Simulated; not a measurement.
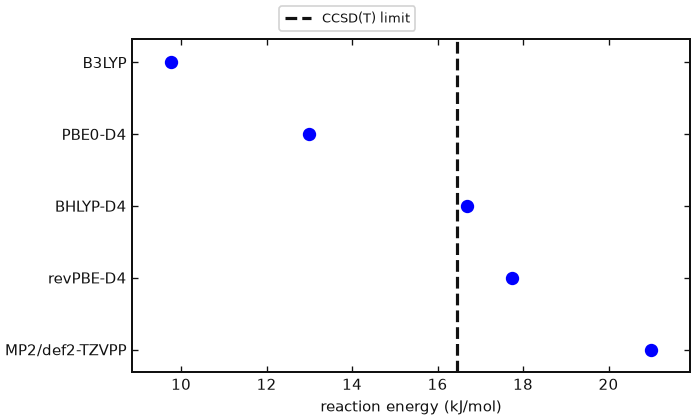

Electronic reaction energy of Si₂NH₆F (N[SiH2][SiH2]F) + H₂ ([H][H]) → Si₂H₅F (F[SiH2][SiH3]) + NH₃ (N) (SMILES in brackets) at several levels (functionals in def2-TZVPP unless a basis is named), isolated molecules at PBE0-D4 triple-zeta geometries, minima by their frequencies, no zero-point or thermal terms. The line is frozen-core CCSD(T) at the basis limit (MP2 extrapolated from triple and quadruple zeta, plus CCSD(T) less MP2 in a smaller set). No dispersion term is added to B3LYP. The distance of MP2/def2-TZVPP to the limit includes basis error.

What do zero-point energy and temperature add?

Zero-point change 15.0 kJ/mol; at 298.15 K and 1 bar the CCSD(T) limit plus thermal terms gives an enthalpy of reaction of 28.6 and a free energy of 21.7 kJ/mol (harmonic PBE0-D4 modes, ideal gas).

What range do the values span, the line included?

From 9.8 kJ/mol (B3LYP) to 21.0 kJ/mol (MP2/def2-TZVPP).

Note: one conformer of each flexible molecule.
